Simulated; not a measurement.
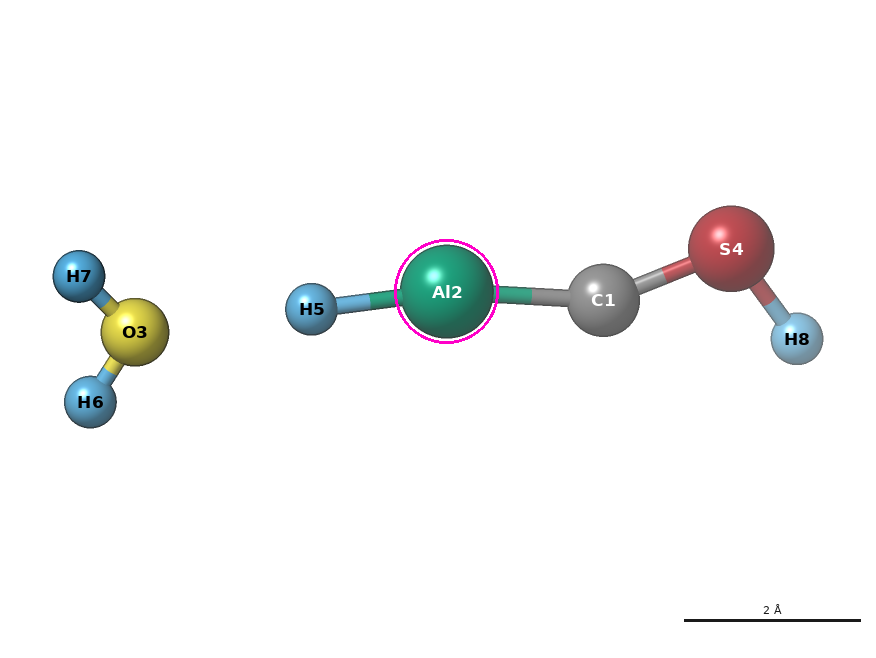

Orthographic view. Atoms fade into the background with distance from the viewer. Charge +1, singlet. The computed structure is the end point of a PBE0-D4/def2-TZVP optimisation. No frequency run is at hand to confirm it as a minimum.

### Name the neighbours of the circled atom.

The circled atom is Al2; it is bonded to C1, H5.

### What is the shortest path along bonds from the circled atom to H8?

Al2–C1–S4–H8, 3 bonds; through space the two are 4.13 Å apart.

### Which atom is farthest from the viewer?

H8, 1.0 Å behind the mean position.

The PBE0-D4/def2-TZVP run behind this (8 atoms in its input) needed 67 s (wall time) on 2 threads of Arm Neoverse V1. The host was shared with other jobs. The program was a development build.
